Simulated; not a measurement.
# H₅InSi with the probe HF: a probe moved round a molecule

A grid of calculations on H₅InSi with the probe HF, to see where the energy is lowest and how it rises around there.

Method: RKS PBE-D4/def2-SVPD; program: unnamed code.

## (1) Starting geometry

7 atoms, charge 0, spin multiplicity 1.

Atoms are counted from 1 here; the program's logs count them from 0.

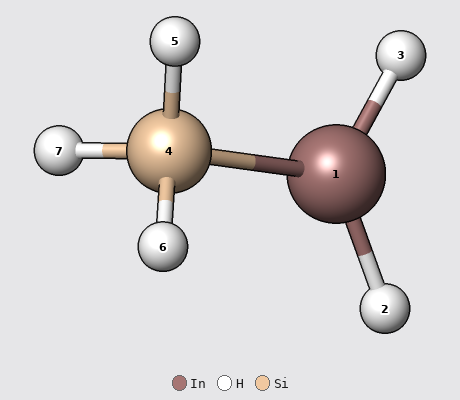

As it starts; indium brown, hydrogen white, silicon light orange; atoms are numbered from 1 in the order of the file.

Coordinates:

```
In    0.72879    1.27171    0.01250
H     2.47651    1.29922    0.03613
H    -0.12772    2.79451   -0.04477
Si   -0.56521   -0.98369    0.01859
H    -1.92654   -0.86671    0.65160
H     0.18564   -2.07713    0.73154
H    -0.77146   -1.43791   -1.40561
```

This geometry comes from a loose relaxation at PBE in a small basis, which is not shown.

## (4) Plan of the scan

The probe is moved over a plane parallel to the molecule's main plane, 3.51 Å above it (x and y are the axes of that plane, centred on the molecule).

- x of the probe's H atom: 15 values from −3.57 to 3.57 Å
- y of the probe's H atom: 13 values from −3.06 to 3.06 Å

Nothing else is relaxed (molecule and probe rigid, the probe upright with H nearest the plane). Energies count from molecule and probe far apart, each relaxed in its own basis (no counterpoise correction). Points are written as (first, second).

The probe HF moves over a plane: parallel to the molecule's main plane, 3.51 Å above it. The molecule is turned into the frame of its main axes, as the inputs below show.

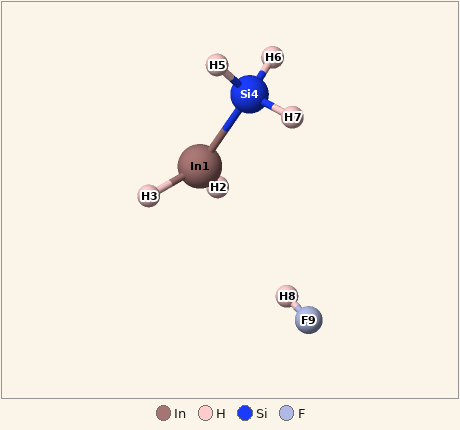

The geometry at (−3.06 Å, −1.53 Å).

(The set-up runs are not shown.)

## (5) The run at (−3.06 Å, −1.53 Å)

Input file input.yaml:

```yaml
crystal:
  periodic: [false, false, false]
  atoms:
    - { symbol: In, position_ang: [-1.465659, 0.000262, -0.019464] }
    - { symbol: H, position_ang: [-2.35921, -1.502159, -0.006838] }
    - { symbol: H, position_ang: [-2.360466, 1.501911, -0.006885] }
    - { symbol: Si, position_ang: [1.134585, 0.000326, -0.013231] }
    - { symbol: H, position_ang: [1.713625, 1.221874, -0.676655] }
    - { symbol: H, position_ang: [1.712677, -1.213822, -0.690984] }
    - { symbol: H, position_ang: [1.624449, -0.008392, 1.414056] }
    - { symbol: H, position_ang: [-3.06, -1.53, 3.51] }
    - { symbol: F, position_ang: [-3.06, -1.53, 4.442489] }
basis:
  gaussian: { orbitals: def2-SVPD }
hamiltonian:
  xc: pbe
  dispersion: d4
output:
  forces: true
```

Started as:

```console
dft run input.yaml --threads 1 --pin off --max-ram 2560MiB --backend cpu --events-out ev --progress --plain --runs-dir out
```

The session goes on with these runs: the other points that were computed.

What does the calculation give? Wanted: lowest point; highest computed point; largest force on an atom.

The runs gave:

| quantity | value |
| --- | --- |
| lowest point | (1.53 Å, 0.00 Å), −8.7 kJ/mol |
| highest computed point | (−1.53 Å, 0.00 Å), 14.7 kJ/mol above the lowest |
| largest force on an atom (eV/Å) | 0.03 at (3.57 Å, −3.06 Å) to 0.23 at (1.53 Å, 0.00 Å); 0.23 at the lowest point |
| time for the whole task | 15 min on 1 thread, shared host |

In words: The lowest computed point is at (1.53 Å, 0.00 Å), −8.7 kJ/mol from molecule and probe far apart, each relaxed in its own basis (no counterpoise correction). The grid is coarse, so the lowest point of the scanned range may lie between grid points; coordinates that were held can hide deeper minima. A higher local minimum lies near (−3.57 Å, −2.55 Å) (7.6 kJ/mol above the lowest at that grid point). The highest computed point, (−1.53 Å, 0.00 Å), lies 14.7 kJ/mol above the lowest. Fitted over the points near the minimum, the curvatures are about 0.082 and 0.095 eV/Å² along the soft and the stiff direction. No counterpoise correction was made, so wells between separate parts tend to come out somewhat too deep.

Hardware used for the timed run behind this: one thread of Arm Neoverse V1. The machine was shared, and the program was a development build.
